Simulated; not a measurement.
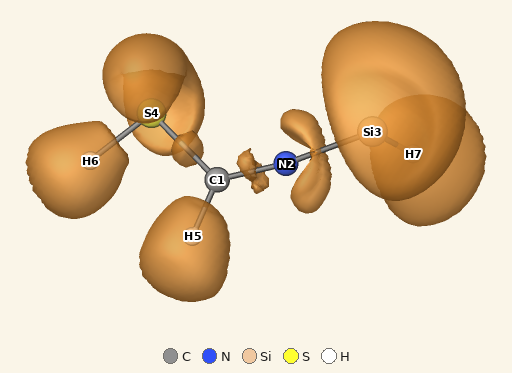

CH3NSSi. Isosurface of the ELF at 0.85 (orange), seen at a tilt. Only the valence region is drawn (cores and ρ < 0.01 e/Å³ removed).

Level of theory: RKS B3LYP-D4/def2-SVP.

```xyz
7

C    -0.7226   -0.1311   -0.6266
N     0.1554   -0.0003    0.2561
Si    1.4218    0.4169    1.2930
S    -0.3385   -0.6011   -2.3034
H    -1.7983    0.0258   -0.4296
H    -1.6144   -0.5683   -2.7530
H     1.5343   -0.9870    1.9056
```

Where are the electrons localised?

The ELF exceeds this value in one region between bonded C–N atoms (shared pairs), one region between bonded C–S atoms (shared pairs), one region between bonded N–Si atoms (shared pairs), three regions around hydrogen nuclei, one lobe on Si, pointing away from the bonds (lone pairs) and one region wrapped around S (its lone pairs, merged into a ring or cap).

Values along some short contacts:
C–N (1.25 Å): the ELF peaks at about 0.90 between the atoms; a short, multiple covalent bond. Si–N (1.69 Å): the ELF peaks at about 0.90 between the atoms; a shared but strongly polarised pair.

Cost: the B3LYP-D4/def2-SVP relaxation behind this (7 atoms in its input) took 2.1 min of wall time on one thread of Intel Xeon Platinum 8259CL (Skylake/Cascade Lake), with a peak memory of 0.17 GiB. The host was shared with other jobs. The program was a development build.
